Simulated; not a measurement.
CH₅BO···CH₄

```yaml
atoms:
  - { symbol: B, position_ang: [-0.0959, -1.6415, 0.3372] }
  - { symbol: C, position_ang: [-0.9252, 1.6403, 1.0463] }
  - { symbol: H, position_ang: [-1.0909, -2.1947, 0.7058] }
  - { symbol: H, position_ang: [0.8509, -1.4539, 1.0558] }
  - { symbol: H, position_ang: [-1.3701, 1.3216, 0.1041] }
  - { symbol: O, position_ang: [-0.0664, -1.2330, -0.9377] }
  - { symbol: C, position_ang: [1.0450, -0.5534, -1.4845] }
  - { symbol: H, position_ang: [-1.1941, 0.9335, 1.8312] }
  - { symbol: H, position_ang: [-1.2967, 2.6303, 1.3092] }
  - { symbol: H, position_ang: [0.1597, 1.6757, 0.9465] }
  - { symbol: H, position_ang: [1.8511, -0.4571, -0.7516] }
  - { symbol: H, position_ang: [0.7276, 0.4398, -1.8087] }
  - { symbol: H, position_ang: [1.4048, -1.1077, -2.3533] }
```

The product side of a reaction path; geometry: PBE0-D4/def2-TZVP.

Theory: RKS PBE0-D4/def2-TZVPP.

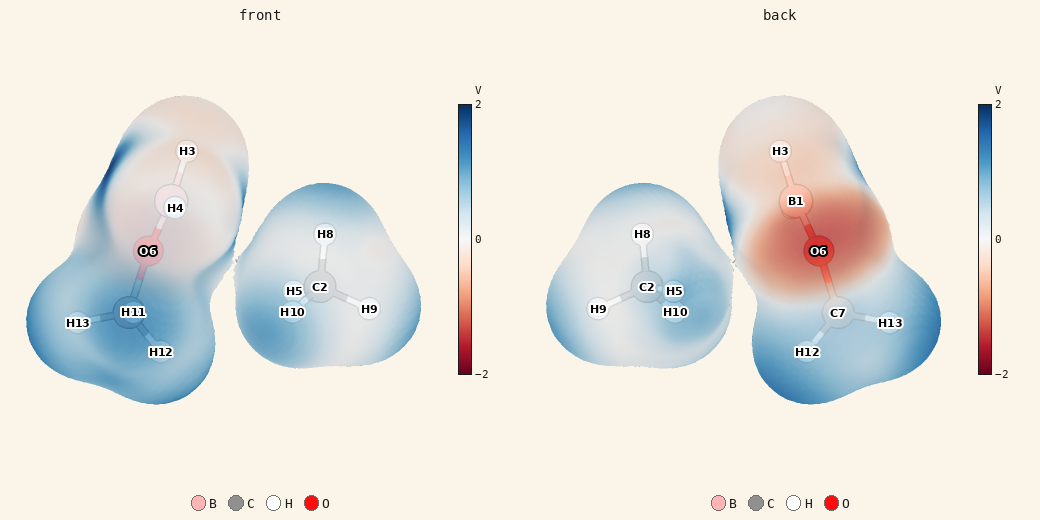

Figure 1. The electrostatic potential painted on the density surface at 0.004 e/bohr³, seen from the front and from behind; red is negative and blue positive.

Question: Where is the surface potential most negative and most positive?

Answer: The most negative region (about −1.3 V) lies over O6, the most positive (about +1.7 V) over B1. O6 is a likely acceptor of a hydrogen bond.

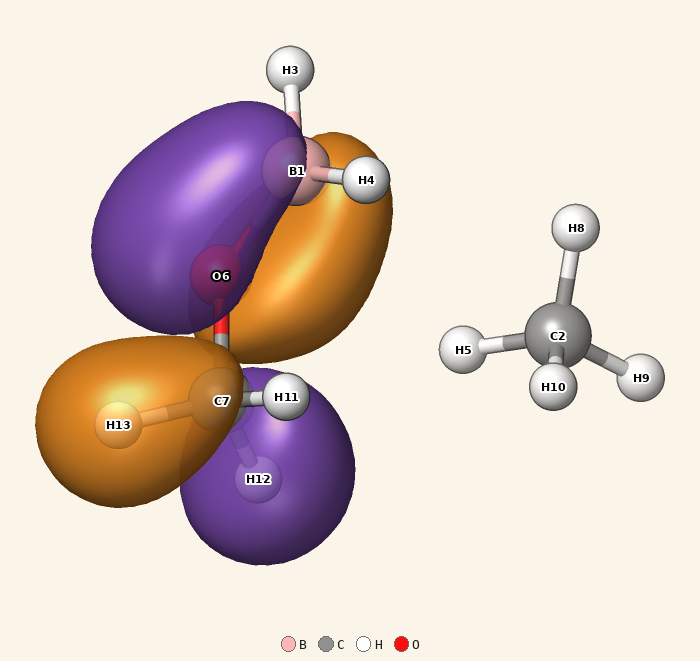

Figure 2. The HOMO−1 at ±0.1 Å⁻³ᐟ² (orange and purple are the two phases), seen at a tilt.

Question: Where does this orbital lie, and at what energy?

Answer: It lies mainly on O6 (about 50 %), C7 (about 20 %), B1 (about 10 %), H12 (about 10 %) and H13 (about 10 %). Its energy is −9.32 eV.

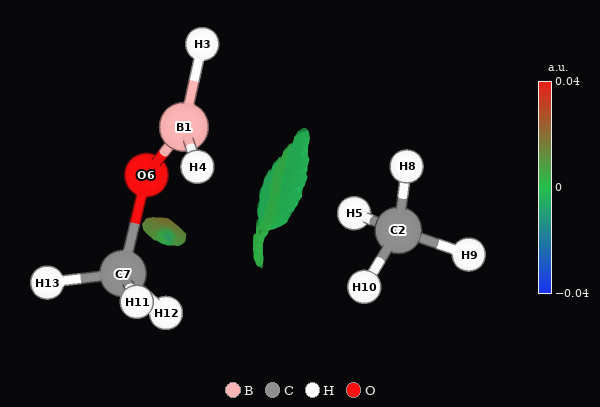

Figure 3. Non-covalent interaction (NCI) plot: the surface where the reduced density gradient is 0.6, for densities under 0.05 a.u., coloured by sign(λ₂)ρ; seen at a tilt.

Question: Identify the weak interactions.

Answer:
- Between H5 and C2 on one side and B1 and O6 on the other: a weak contact (green)
- Between C7 and O6 on one side and C2 and H5 on the other: a weak contact (green)
- Near H11, H4 and B1: mostly steric crowding (olive to red)

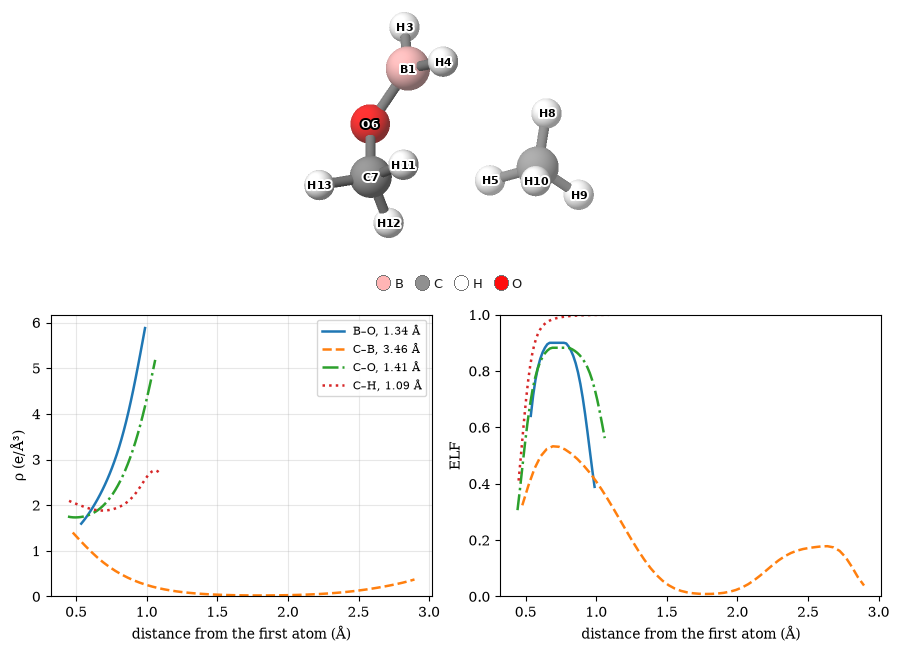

Figure 4. Electron density and electron localisation function along straight lines between neighbouring atoms. The curves leave out the atomic cores. The structure is drawn too.

Question: Compare the contacts.

Answer: B–O (1.34 Å): ρ is about 2.2 e/Å³ halfway; the ELF peaks at about 0.90 between the atoms; a short, strongly polar bond.
C2···B1 (3.46 Å): the density falls to about 0.02 e/Å³ on the way; the ELF dips to about 0 between them; a non-bonded, intermolecular contact.
C–O (1.41 Å): ρ is about 2 e/Å³ halfway, with its minimum of 1.7 e/Å³ about 0.5 Å from C; the ELF peaks at about 0.90 between the atoms (a shared but strongly polarised pair).
C–H (1.09 Å): ρ is about 2 e/Å³ halfway; the ELF climbs to about 1 towards the hydrogen, as it does in any bond to H; a covalent bond by its length.

Timing: the PBE0-D4/def2-TZVPP run behind this (13 atoms in its input) took 1.3 s of wall time on 4 threads of Intel Xeon 6975P-C. The command was `dft run in.yaml --threads 4 --pin off --events-out ev --progress --plain --max-ram 9574MiB`. The host was shared, and the program was a development build.
